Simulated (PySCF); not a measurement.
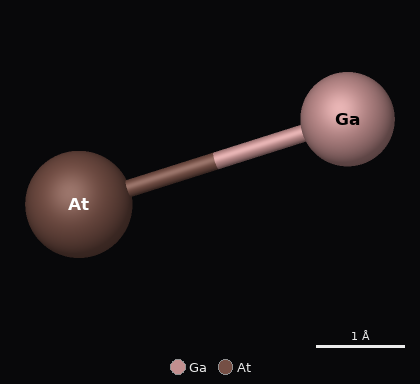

A diatomic species, drawn at its CCSD/cc-pVDZ(-PP) (UHF) bond length. State: charge +1, doublet. Singly occupied orbitals: π↑. Program: PySCF 2.14.0; Ga cc-pVDZ-PP with ECP10, At cc-pVDZ-PP with ECP60; scalar-relativistic core potentials.

Give the equilibrium distance, the harmonic wavenumber and the dissociation energy to ground-configuration atoms with CCSD(T)/cc-pVDZ(-PP) (UHF); CCSD/cc-pVDZ(-PP) (UHF); HF/cc-pVDZ(-PP) (UHF); MP2/cc-pVDZ(-PP) (UHF); PBE0/cc-pVDZ(-PP) (UKS); SCS-MP2/cc-pVDZ(-PP) (UHF); TPSS/cc-pVDZ(-PP) (UKS); r2SCAN0/cc-pVDZ(-PP) (UKS); wB97X/cc-pVDZ(-PP) (UKS).

The species is GaAt⁺.

| level | r_e (Å) | ω_e (cm⁻¹) | D_e (eV) |
| --- | --- | --- | --- |
| CCSD(T)/cc-pVDZ(-PP) (UHF) | 3.231 | 93 | 0.56 |
| CCSD/cc-pVDZ(-PP) (UHF) | 3.256 | 89 | 0.52 |
| HF/cc-pVDZ(-PP) (UHF) | 3.441 | 68 | 0.34 |
| MP2/cc-pVDZ(-PP) (UHF) | 3.242 | 90 | 0.54 |
| PBE0/cc-pVDZ(-PP) (UKS) | 3.174 | 100 | 0.69 |
| SCS-MP2/cc-pVDZ(-PP) (UHF) | 3.273 | 87 | 0.50 |
| TPSS/cc-pVDZ(-PP) (UKS) | 3.176 | 102 | 0.74 |
| r2SCAN0/cc-pVDZ(-PP) (UKS) | 3.160 | 101 | 0.66 |
| wB97X/cc-pVDZ(-PP) (UKS) | 3.230 | 92 | 0.58 |
